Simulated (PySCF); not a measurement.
# C3H2O2: NMR shielding calculation

System: C3H2O2, SMILES C#CC(=O)O.
Method: GIAO PBE0/6-311+G(2d,p) NMR shielding, non-relativistic, gas phase (PySCF 2.14.0).

The geometry comes from this level: GFN2-xTB. Figures and captions count atoms from 1; the log counts them from 0 in places.

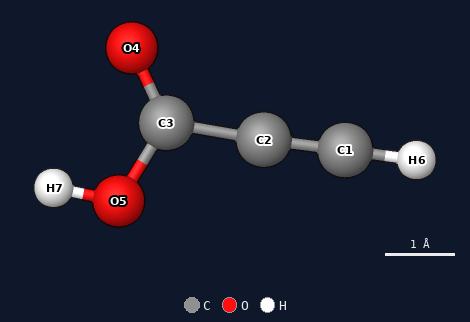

Figure 1. The structure as given in the input (ball-and-stick view, seen on its broad side; atoms are numbered from 1 in the order of the input). Bond lengths as drawn: C–C 1.20 to 1.44 Å, C–H 1.05 Å, C–O 1.20 to 1.34 Å and H–O 0.97 Å.

### Input
```
{"job": {"kind": "nmr", "xc": "PBE0", "basis": "6-311+G(2d,p)", "pop": false}, "charge": 0, "multiplicity": 1}
C      1.887086    -0.295793    -0.220391
C      0.729879    -0.074164     0.003952
C     -0.644144     0.215208     0.332063
O     -1.008420     0.701412     1.368730
O     -1.470929    -0.125321    -0.663419
H      2.897715    -0.494113    -0.427984
H     -2.387852     0.077675    -0.420028
```

The first line tells a small driver script what to run in PySCF; the rest is the geometry in Å.

Machine: 1 CPU thread, shared host.

Run as:
```bash
OMP_NUM_THREADS=1 python <driver script> task.json out
```

### The program's output
```
coarse grid: 6672 points
cycle   1  E = -265.5204536182  dE =  9.820e-01  |g| = 9.299e-01  |ddm| = 6.511e+00
cycle   2  E = -265.1512669936  dE =  3.692e-01  |g| = 1.691e+00  |ddm| = 6.454e+00
cycle   3  E = -265.6602377691  dE = -5.090e-01  |g| = 3.283e-01  |ddm| = 4.436e+00
cycle   4  E = -265.6799664644  dE = -1.973e-02  |g| = 8.615e-02  |ddm| = 4.565e-01
cycle   5  E = -265.6811061326  dE = -1.140e-03  |g| = 2.452e-02  |ddm| = 2.767e-01
cycle   6  E = -265.6812465143  dE = -1.404e-04  |g| = 4.390e-03  |ddm| = 1.564e-01
cycle   7  E = -265.6812500967  dE = -3.582e-06  |g| = 1.571e-03  |ddm| = 1.916e-02
final grid: 66784 points
cycle   8  E = -265.6879145882  dE = -2.162e-05  |g| = 1.103e-02  |ddm| = 9.854e-02
cycle   9  E = -265.6878610717  dE =  5.352e-05  |g| = 1.986e-02  |ddm| = 4.091e-02
cycle  10  E = -265.6879345682  dE = -7.350e-05  |g| = 2.621e-03  |ddm| = 2.143e-02
cycle  11  E = -265.6879358207  dE = -1.253e-06  |g| = 4.765e-04  |ddm| = 7.083e-03
cycle  12  E = -265.6879358562  dE = -3.545e-08  |g| = 1.011e-04  |ddm| = 6.393e-04
cycle  13  E = -265.6879358584  dE = -2.214e-09  |g| = 3.940e-05  |ddm| = 5.724e-04
cycle  14  E = -265.6879358587  dE = -3.160e-10  |g| = 1.787e-05  |ddm| = 5.127e-05
```

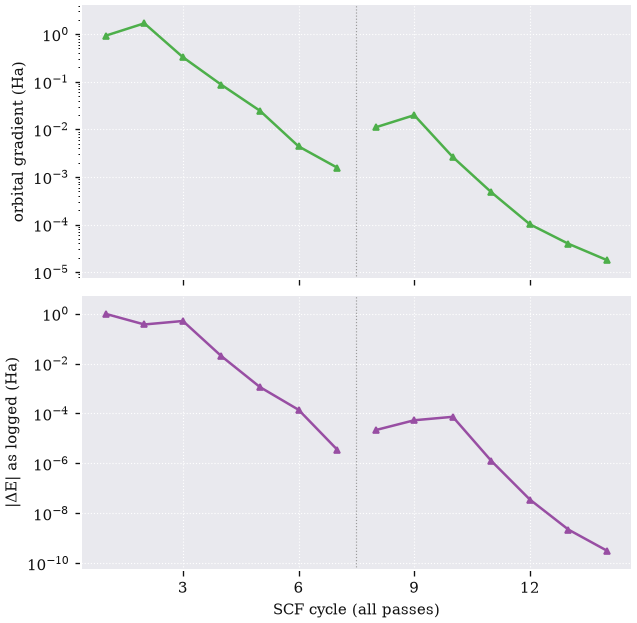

Figure 2. Convergence of the self-consistent field: orbital gradient and size of the energy change against the SCF cycle. The dotted line marks the change from a coarse to the final integration grid. The first 7 cycles use a coarse grid, the final grid takes over at cycle 8, and the field converges after 14 cycles in all.

```
converged SCF energy = -265.6879358587

GIAO shielding tensors (ppm)
atom      isotropic    diamagn.    paramagn.     s11        s22        s33       span
  0 C      106.690     250.966    -144.276     34.754     52.202    233.114    198.360
  1 C      110.706     236.008    -125.302     12.996     26.241    292.881    279.884
  2 C       32.640     263.551    -230.910    -70.367     81.997     86.291    156.658
  3 O     -107.986     393.693    -501.679   -359.803   -223.936    259.781    619.583
  4 O      122.728     374.648    -251.920    -33.634    147.202    254.617    288.251
  5 H       29.745      39.042      -9.297     25.476     25.657     38.101     12.626
  6 H       25.878      29.033      -3.155     21.257     23.130     33.248     11.991
```

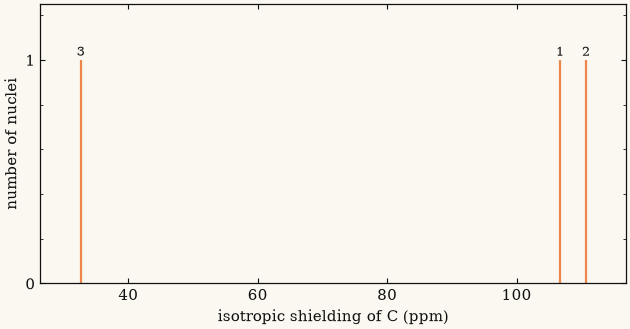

Figure 3. Isotropic shieldings of the carbon nuclei in this fixed geometry, labelled by atom number; shielding grows to the right, so chemical shift grows to the left. The least shielded is C3 (32.6 ppm), the most shielded C2 (110.7 ppm).

### Key numbers

- outcome: converged
- total energy: −265.687936 hartree
- HOMO: −8.49 eV
- LUMO: −1.62 eV
- dipole moment: 1.78 D
- isotropic shielding, C: 32.6 to 110.7 ppm
- isotropic shielding, O: −108.0 to 122.7 ppm
- isotropic shielding, H: 25.9 to 29.7 ppm
- wall time: 3.6 s
- peak memory: 0.58 GiB

Hardware: one thread of AMD EPYC 9R45. The machine was shared with other jobs.
